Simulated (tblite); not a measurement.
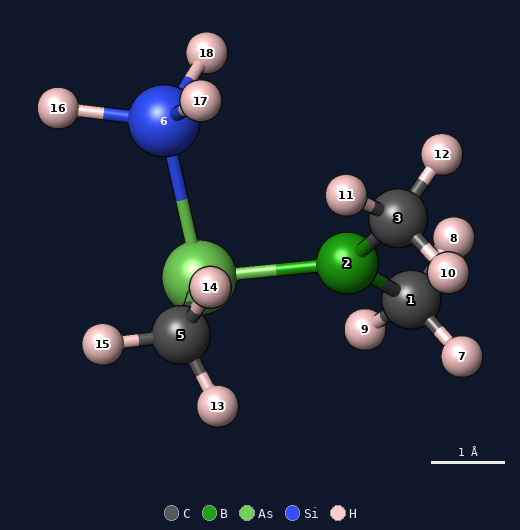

The structure as given in the input (ball-and-stick view, seen at a tilt; atoms are numbered from 1 in the order of the input). Bond lengths as drawn: As–B 2.06 Å, As–C 1.97 Å, As–Si 2.32 Å, B–C 1.58 Å, C–H 1.10 to 1.12 Å and H–Si 1.46 to 1.48 Å.

# Geometry relaxation, with input and output: C3H12AsBSi

System: C3H12AsBSi.
Method: GFN2-xTB geometry optimisation, gas phase (tblite 0.8.0).

### Input
```
{"job": {"xc": "GFN2-xTB", "basis": "xTB", "kind": "relax"}, "charge": 0, "multiplicity": 1}
C     -2.134700    -0.261200     1.406400
B     -0.935100    -0.107100     0.382700
C     -1.241400     0.205700    -1.131900
As     0.981700    -0.345600     1.103000
C      1.580400    -1.568400    -0.319900
Si     1.835900     1.568500     0.115100
H     -2.805100    -1.081300     1.072200
H     -2.714200     0.693600     1.438400
H     -1.757600    -0.485400     2.426200
H     -1.880400    -0.605200    -1.552400
H     -0.329200     0.294700    -1.736900
H     -1.811100     1.163600    -1.196700
H      0.999400    -2.511300    -0.263100
H      1.450200    -1.113600    -1.331100
H      2.654700    -1.783500    -0.180900
H      3.267600     1.679800     0.456000
H      1.700600     1.523700    -1.340800
H      1.129600     2.739500     0.642100
```

The first line tells a small driver script what to run in tblite; the rest is the geometry in Å.

Run on 1 CPU thread, shared host.

Command:
```bash
OMP_NUM_THREADS=1 python <driver script> task.json out
```

### What the program printed
```
step      E/eV     max force
  0    -485.38587    0.890
  1    -485.45235    0.513
  2    -485.49268    0.370
  3    -485.50155    0.232
  4    -485.50939    0.154
  5    -485.51182    0.151
  6    -485.51705    0.213
  7    -485.51983    0.172
  8    -485.52219    0.123
  9    -485.52386    0.130
 10    -485.52575    0.128
 11    -485.52750    0.127
 12    -485.52901    0.124
 13    -485.53015    0.064
 14    -485.53114    0.086
 15    -485.53229    0.110
 16    -485.53371    0.150
 17    -485.53505    0.113
 18    -485.53594    0.069
 19    -485.53652    0.063
 20    -485.53712    0.099
 21    -485.53789    0.117
 22    -485.53874    0.097
 23    -485.53948    0.090
 24    -485.54012    0.079
 25    -485.54086    0.118
 26    -485.54176    0.116
 27    -485.54270    0.077
 28    -485.54363    0.091
 29    -485.54475    0.104
 30    -485.54649    0.171
 31    -485.54917    0.207
 32    -485.55253    0.226
 33    -485.55550    0.148
 34    -485.55767    0.114
 35    -485.55970    0.122
 36    -485.56209    0.160
 37    -485.56475    0.157
 38    -485.56782    0.142
 39    -485.57123    0.196
 40    -485.57530    0.262
 41    -485.58079    0.347
 42    -485.58919    0.290
 43    -485.59377    0.161
 44    -485.59721    0.149
 45    -485.60131    0.143
 46    -485.60519    0.160
 47    -485.60952    0.180
 48    -485.61495    0.212
 49    -485.61869    0.192
 50    -485.62162    0.133
 51    -485.62344    0.107
 52    -485.62615    0.119
 53    -485.62828    0.120
 54    -485.63118    0.121
 55    -485.63367    0.121
 56    -485.63693    0.137
 57    -485.64119    0.153
 58    -485.64548    0.122
 59    -485.64736    0.136
 60    -485.64779    0.124
 61    -485.64985    0.074
 62    -485.65063    0.068
 63    -485.65229    0.091
 64    -485.65330    0.096
 65    -485.65488    0.089
 66    -485.65583    0.072
 67    -485.65678    0.060
 68    -485.65741    0.065
 69    -485.65820    0.078
 70    -485.65933    0.091
 71    -485.66078    0.100
 72    -485.66228    0.097
 73    -485.66359    0.083
 74    -485.66482    0.097
 75    -485.66628    0.090
 76    -485.66812    0.097
 77    -485.66996    0.091
 78    -485.67139    0.082
 79    -485.67250    0.071
 80    -485.67365    0.084
 81    -485.67493    0.083
 82    -485.67658    0.085
 83    -485.67808    0.078
 84    -485.67958    0.101
 85    -485.68078    0.112
 86    -485.68338    0.119
 87    -485.68529    0.117
 88    -485.68713    0.121
 89    -485.68860    0.095
 90    -485.68972    0.079
 91    -485.69113    0.062
 92    -485.69174    0.063
 93    -485.69253    0.063
 94    -485.69309    0.071
 95    -485.69368    0.071
 96    -485.69417    0.048
 97    -485.69457    0.047
 98    -485.69489    0.038
 99    -485.69522    0.055
100    -485.69568    0.068
101    -485.69651    0.077
102    -485.69726    0.059
103    -485.69809    0.061
104    -485.69888    0.065
105    -485.69953    0.075
106    -485.70027    0.065
107    -485.70084    0.040
108    -485.70144    0.044
109    -485.70170    0.046
110    -485.70236    0.055
111    -485.70299    0.057
112    -485.70380    0.069
113    -485.70455    0.064
114    -485.70518    0.050
115    -485.70565    0.050
116    -485.70609    0.040
117    -485.70651    0.069
118    -485.70695    0.067
119    -485.70741    0.077
120    -485.70806    0.064
121    -485.70839    0.045
122    -485.70892    0.042
123    -485.70930    0.048
124    -485.70973    0.052
125    -485.71013    0.053
126    -485.71058    0.049
127    -485.71102    0.051
128    -485.71146    0.065
129    -485.71188    0.065
130    -485.71226    0.046
131    -485.71258    0.043
132    -485.71292    0.054
133    -485.71339    0.072
134    -485.71397    0.092
135    -485.71458    0.082
136    -485.71507    0.060
137    -485.71550    0.042
138    -485.71577    0.046
139    -485.71599    0.030
140    -485.71611    0.018
141    -485.71619    0.016
142    -485.71624    0.020
143    -485.71629    0.019
144    -485.71634    0.016
145    -485.71639    0.018
146    -485.71645    0.022
147    -485.71652    0.027
148    -485.71661    0.027
149    -485.71671    0.026
150    -485.71684    0.028
151    -485.71697    0.034
152    -485.71712    0.037
153    -485.71730    0.033
154    -485.71750    0.033
155    -485.71771    0.031
156    -485.71793    0.032
157    -485.71819    0.049
158    -485.71854    0.072
159    -485.71894    0.075
160    -485.71931    0.057
161    -485.71910    0.137
162    -485.71988    0.045
163    -485.72017    0.042
164    -485.72119    0.081
165    -485.72198    0.102
166    -485.72300    0.088
167    -485.72437    0.084
168    -485.72518    0.087
169    -485.72521    0.174
170    -485.72669    0.073
171    -485.72739    0.059
172    -485.72856    0.084
173    -485.72880    0.046
174    -485.72924    0.032
175    -485.72974    0.040
176    -485.73012    0.052
177    -485.73049    0.055
178    -485.73100    0.056
179    -485.73149    0.045
180    -485.73183    0.078
181    -485.73225    0.046
182    -485.73263    0.043
183    -485.73320    0.058
184    -485.73346    0.049
185    -485.73390    0.044
186    -485.73425    0.033
187    -485.73448    0.038
188    -485.73471    0.043
189    -485.73493    0.039
190    -485.73519    0.036
191    -485.73541    0.040
192    -485.73559    0.034
193    -485.73575    0.029
194    -485.73583    0.020
195    -485.73587    0.014
196    -485.73590    0.019
197    -485.73594    0.018
198    -485.73598    0.015
199    -485.73601    0.015
200    -485.73605    0.016
201    -485.73608    0.017
202    -485.73611    0.016
203    -485.73614    0.013
204    -485.73616    0.009
205    -485.73618    0.009
206    -485.73619    0.010
207    -485.73621    0.009
208    -485.73623    0.010
209    -485.73625    0.012
210    -485.73627    0.011
211    -485.73628    0.009
212    -485.73630    0.008
213    -485.73631    0.008
214    -485.73632    0.009
215    -485.73633    0.008
216    -485.73634    0.006
217    -485.73635    0.006
218    -485.73635    0.005
219    -485.73636    0.004
220    -485.73636    0.003
```

### Trajectory as extended XYZ (Å, eV, eV/Å), 6 of the 12 frames kept, from step=0 to step=220
```
18
Properties=species:S:1:pos:R:3:forces:R:3 step=0 energy=-485.38587
C    -2.1347   -0.2612    1.4064   -0.0090   0.2260  -0.0280
B    -0.9351   -0.1071    0.3827    0.2290   0.0100   0.2620
C    -1.2414    0.2057   -1.1319   -0.4290  -0.0560   0.0520
As    0.9817   -0.3456    1.1030   -0.3940   0.0830   0.1390
C     1.5804   -1.5684   -0.3199    0.1620  -0.1710  -0.7000
Si    1.8359    1.5685    0.1151    0.0800  -0.1020   0.3390
H    -2.8051   -1.0813    1.0722    0.2210   0.6130   0.3740
H    -2.7142    0.6936    1.4384    0.2070  -0.8620   0.0770
H    -1.7576   -0.4854    2.4262   -0.4760   0.1000  -0.4830
H    -1.8804   -0.6052   -1.5524    0.3880   0.7060   0.0670
H    -0.3292    0.2947   -1.7369   -0.4650   0.0040  -0.0200
H    -1.8111    1.1636   -1.1967    0.3670  -0.7560  -0.1590
H     0.9994   -2.5113   -0.2631    0.4520   0.4460  -0.1250
H     1.4502   -1.1136   -1.3311    0.0710  -0.4950   0.6610
H     2.6547   -1.7835   -0.1809   -0.4540  -0.0850  -0.1290
H     3.2676    1.6798    0.4560   -0.1020   0.0680  -0.1130
H     1.7006    1.5237   -1.3408    0.0960   0.1610  -0.1410
H     1.1296    2.7395    0.6421    0.0570   0.1110  -0.0730
18
Properties=species:S:1:pos:R:3:forces:R:3 step=40 energy=-485.57530
C    -2.0931   -0.0101    1.3887   -0.1110   0.0190   0.1030
B    -0.9491   -0.1549    0.3158    0.1380  -0.0050   0.1540
C    -1.3838   -0.0220   -1.1922    0.0290  -0.0250   0.0190
As    0.9342   -0.5166    1.0227   -0.2260   0.1320   0.0060
C     1.6925   -1.5610   -0.4720    0.0110  -0.1140  -0.2060
Si    1.8353    1.5145    0.3330    0.0290   0.0680   0.0780
H    -2.7971   -0.8355    1.2895   -0.0320  -0.1260  -0.0480
H    -2.6984    0.8851    1.2674    0.0020   0.1260  -0.0570
H    -1.7405   -0.0332    2.4186    0.0740   0.0490   0.0960
H    -2.0931   -0.8002   -1.4718   -0.0340  -0.0560   0.0190
H    -0.5666   -0.0731   -1.9080    0.0580   0.0700  -0.0830
H    -1.9119    0.9210   -1.3478    0.0740  -0.0290  -0.0340
H     1.4119   -2.6117   -0.3634    0.0850   0.0420  -0.0160
H     1.3191   -1.2147   -1.4337    0.0480  -0.0120  -0.0540
H     2.7807   -1.4902   -0.4798   -0.0330  -0.0640   0.0140
H     3.2618    1.5334    0.7183   -0.0920  -0.0020  -0.0260
H     1.8144    1.8362   -1.1053   -0.0390  -0.0700   0.0210
H     1.1749    2.6394    1.0083    0.0180  -0.0020   0.0130
18
Properties=species:S:1:pos:R:3:forces:R:3 step=80 energy=-485.67365
C    -1.8862    0.4370    1.2845   -0.0270   0.0170  -0.0070
B    -0.9187   -0.2163    0.2192   -0.0060   0.0050  -0.0580
C    -1.4955   -0.3800   -1.2424    0.0010  -0.0360   0.0080
As    0.8694   -0.8150    0.8840    0.0000  -0.0360   0.0210
C     1.7691   -1.5031   -0.7558    0.0000  -0.0020  -0.0140
Si    1.6595    1.3624    0.7487   -0.0280   0.0650  -0.0070
H    -2.5437   -0.3403    1.6774   -0.0260  -0.0430   0.0290
H    -2.5399    1.1989    0.8632   -0.0050   0.0400   0.0320
H    -1.3703    0.8664    2.1449    0.0040   0.0080   0.0100
H    -2.2359   -1.1837   -1.2564    0.0160   0.0180   0.0160
H    -0.7598   -0.6291   -2.0091   -0.0180   0.0380   0.0290
H    -2.0243    0.5189   -1.5653    0.0440  -0.0670  -0.0240
H     1.7134   -2.5921   -0.7827   -0.0310   0.0110  -0.0180
H     1.3180   -1.1159   -1.6670    0.0320   0.0160  -0.0090
H     2.8238   -1.2285   -0.7530    0.0030  -0.0020   0.0320
H     3.0944    1.4033    1.0626    0.0380  -0.0490   0.0130
H     1.5317    1.9816   -0.5794   -0.0080   0.0470  -0.0130
H     0.9861    2.2419    1.7151    0.0130  -0.0300  -0.0400
18
Properties=species:S:1:pos:R:3:forces:R:3 step=140 energy=-485.71611
C    -1.9055    0.5541    1.2054    0.0050  -0.0040  -0.0130
B    -0.9463   -0.1966    0.1953    0.0010  -0.0110  -0.0050
C    -1.5473   -0.6212   -1.2015    0.0040   0.0020   0.0060
As    0.8547   -0.7585    0.8470    0.0060   0.0030  -0.0080
C     1.7354   -1.3719   -0.8311    0.0050   0.0080   0.0040
Si    1.7532    1.3809    0.8467   -0.0060  -0.0130   0.0050
H    -2.5996   -0.1766    1.6283   -0.0010   0.0170   0.0070
H    -2.5227    1.3158    0.7302    0.0050   0.0000   0.0060
H    -1.3871    1.0185    2.0466   -0.0060  -0.0090  -0.0040
H    -2.1103   -1.5490   -1.0693    0.0120   0.0040   0.0010
H    -0.7980   -0.8250   -1.9669   -0.0050   0.0150  -0.0030
H    -2.2505    0.1054   -1.6075    0.0050  -0.0150   0.0020
H     1.3302   -2.3346   -1.1433    0.0040   0.0080   0.0040
H     1.6057   -0.6596   -1.6450   -0.0100  -0.0050  -0.0020
H     2.8051   -1.4993   -0.6600   -0.0130  -0.0090   0.0000
H     3.2083    1.2878    1.0424    0.0010  -0.0030  -0.0050
H     1.5572    2.1643   -0.3851   -0.0010   0.0010   0.0030
H     1.2090    2.1718    1.9559   -0.0060   0.0110   0.0030
18
Properties=species:S:1:pos:R:3:forces:R:3 step=180 energy=-485.73183
C    -1.9136    0.5892    1.2155    0.0220   0.0160   0.0140
B    -0.9440   -0.1932    0.2453    0.0070  -0.0480  -0.0100
C    -1.4950   -0.6272   -1.1667   -0.0040  -0.0270  -0.0520
As    0.8633   -0.7569    0.8766   -0.0110  -0.0300   0.0230
C     1.6777   -1.4227   -0.8160   -0.0020   0.0130   0.0040
Si    1.7453    1.3872    0.8178    0.0250   0.0130  -0.0110
H    -2.7671   -0.0394    1.4773    0.0070  -0.0040  -0.0040
H    -2.3344    1.4747    0.7392    0.0010   0.0070  -0.0080
H    -1.4461    0.9056    2.1488    0.0040   0.0090   0.0320
H    -1.5508   -1.7197   -1.2190   -0.0210   0.0730  -0.0190
H    -0.8143   -0.3292   -1.9686   -0.0530  -0.0080   0.0130
H    -2.4822   -0.2326   -1.4086    0.0470  -0.0450   0.0010
H     1.2197   -2.3662   -1.1150   -0.0030   0.0230   0.0280
H     1.5580   -0.7104   -1.6307    0.0040   0.0040  -0.0150
H     2.7439   -1.6028   -0.6747   -0.0040   0.0110   0.0120
H     3.2094    1.3197    0.9629   -0.0320  -0.0050   0.0000
H     1.4989    2.1397   -0.4264    0.0040   0.0040   0.0270
H     1.2225    2.1904    1.9307    0.0100  -0.0080  -0.0330
18
Properties=species:S:1:pos:R:3:forces:R:3 step=220 energy=-485.73636
C    -1.8958    0.6036    1.2136   -0.0010   0.0010   0.0010
B    -0.9519   -0.2203    0.2506    0.0000   0.0020   0.0000
C    -1.5069   -0.6315   -1.1688   -0.0010   0.0000   0.0010
As    0.8524   -0.7769    0.8926    0.0000  -0.0020   0.0000
C     1.6791   -1.4351   -0.7944    0.0010  -0.0010  -0.0020
Si    1.7308    1.3689    0.8098    0.0000   0.0000  -0.0010
H    -2.8034    0.0397    1.4357   -0.0010  -0.0030   0.0000
H    -2.2310    1.5271    0.7401    0.0010   0.0010  -0.0010
H    -1.4359    0.8697    2.1674    0.0000   0.0000  -0.0010
H    -1.3987   -1.7042   -1.3434    0.0010   0.0010   0.0010
H    -0.9262   -0.1442   -1.9557    0.0010   0.0000  -0.0010
H    -2.5513   -0.3727   -1.3364    0.0010  -0.0010   0.0010
H     1.2799   -2.4162   -1.0519    0.0000   0.0000  -0.0010
H     1.4981   -0.7610   -1.6302   -0.0010   0.0000   0.0000
H     2.7568   -1.5390   -0.6653    0.0000   0.0000   0.0010
H     3.1926    1.2922    0.9564    0.0000   0.0000   0.0000
H     1.4892    2.1133   -0.4391    0.0000   0.0010   0.0010
H     1.2135    2.1930    1.9074    0.0000   0.0010   0.0000
```

### Results in brief

| quantity | value |
| --- | --- |
| outcome | converged |
| total energy | −485.7364 eV |
| wall time | 1.4 s |
| peak memory | 0.18 GiB |

Hardware: one thread of Arm Neoverse V2. The machine was shared with other jobs.
